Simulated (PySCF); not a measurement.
C3H9Cl3Si2 (SMILES C[Si](C)(Cl)[Si](C)(Cl)Cl)

```yaml
atoms:
  - { symbol: C, position_ang: [-1.0791, 1.7845, -0.1891] }
  - { symbol: Si, position_ang: [-0.8709, -0.0278, 0.3673] }
  - { symbol: C, position_ang: [-2.1847, -1.1211, -0.4797] }
  - { symbol: Cl, position_ang: [-1.2131, -0.0898, 2.3790] }
  - { symbol: Si, position_ang: [1.3018, -0.7703, -0.0785] }
  - { symbol: C, position_ang: [2.6707, 0.1270, 0.9002] }
  - { symbol: Cl, position_ang: [1.7185, -0.4963, -2.0609] }
  - { symbol: Cl, position_ang: [1.5212, -2.7655, 0.2806] }
  - { symbol: H, position_ang: [-2.0941, 2.1354, -0.0241] }
  - { symbol: H, position_ang: [-0.8583, 1.8993, -1.2457] }
  - { symbol: H, position_ang: [-0.4150, 2.4469, 0.3591] }
  - { symbol: H, position_ang: [-3.1934, -0.7769, -0.2650] }
  - { symbol: H, position_ang: [-2.1125, -2.1517, -0.1424] }
  - { symbol: H, position_ang: [-2.0573, -1.1200, -1.5582] }
  - { symbol: H, position_ang: [2.6901, 1.1879, 0.6678] }
  - { symbol: H, position_ang: [2.5144, 0.0273, 1.9704] }
  - { symbol: H, position_ang: [3.6549, -0.2769, 0.6719] }
```

Geometry: GFN2-xTB.

Computed with PBE0/pcSseg-1, SCF density, in a chloroform solvent model, non-relativistic in PySCF.

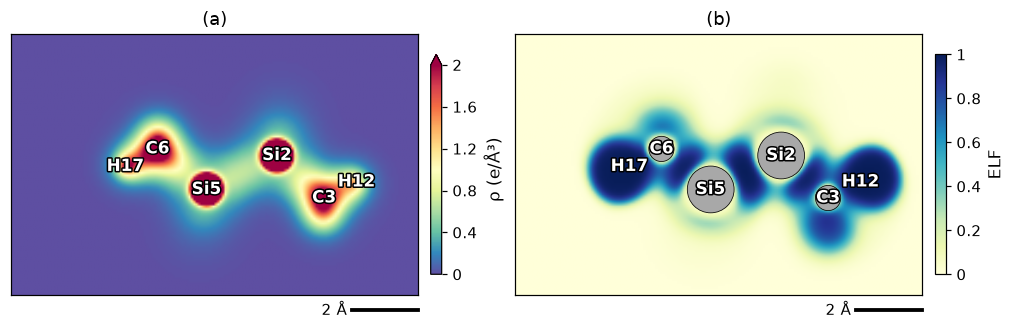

Figure 1. (a) electron density; (b) ELF on the plane of atoms Si2, Si5 and C6. Grey discs cover the atomic cores in the ELF map.

What do the fields say about this system?

Answer. Atoms in the plane: Si, C and H.
C–Si (1.91 Å): the density is about 0.92 e/Å³ at the midpoint; the ELF peaks at about 0.95 between the atoms: localised, covalent bonding.
Si–Si (2.34 Å): ρ is about 0.68 e/Å³ halfway; the ELF peaks at about 1 between the atoms, as expected for localised, covalent bonding.
C–H (1.09 Å): ρ at the midpoint is about 2 e/Å³; the ELF climbs to about 1 towards the hydrogen, as it does in any bond to H (a covalent bond by its length).

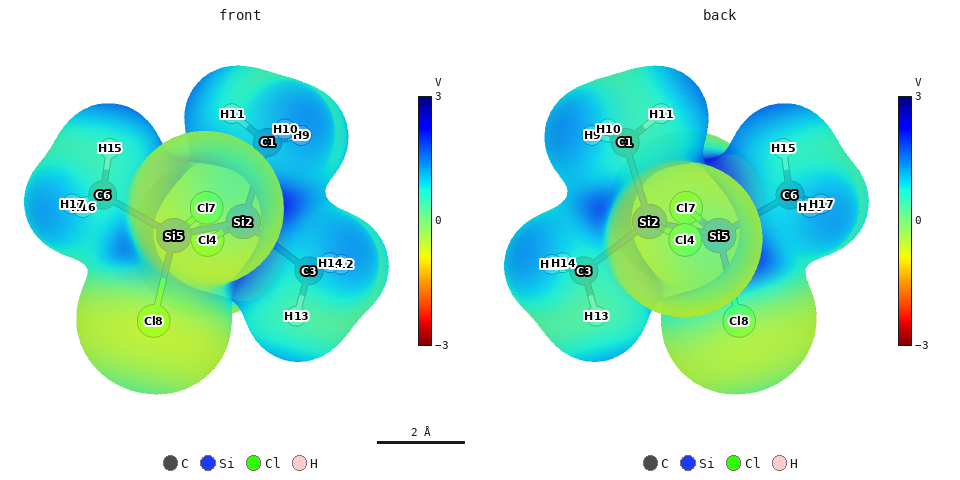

Figure 2. The molecular electrostatic potential painted on the density surface at 0.004 e/bohr³, seen from the front and from behind; the colour scale runs from red (negative) to blue (positive).

Where is the surface potential most negative and most positive?

Answer. The most negative region (about −0.6 V) lies over Cl4, Cl7 and Cl8, the most positive (about +2.2 V) over Si2 and Si5. Cl7 shows a σ-hole: about +0.2 V at the tip opposite its bond, against about −0.2 V on its flanks.

What dipole moment does the calculation give?

Answer. Its dipole moment is 2.37 D.

The PBE0/pcSseg-1 NMR shielding run behind this (17 atoms in its input) took 47 s of wall time on one thread of Arm Neoverse V2, with a peak memory of 1.2 GiB. The host was shared with other jobs, which can slow a run.
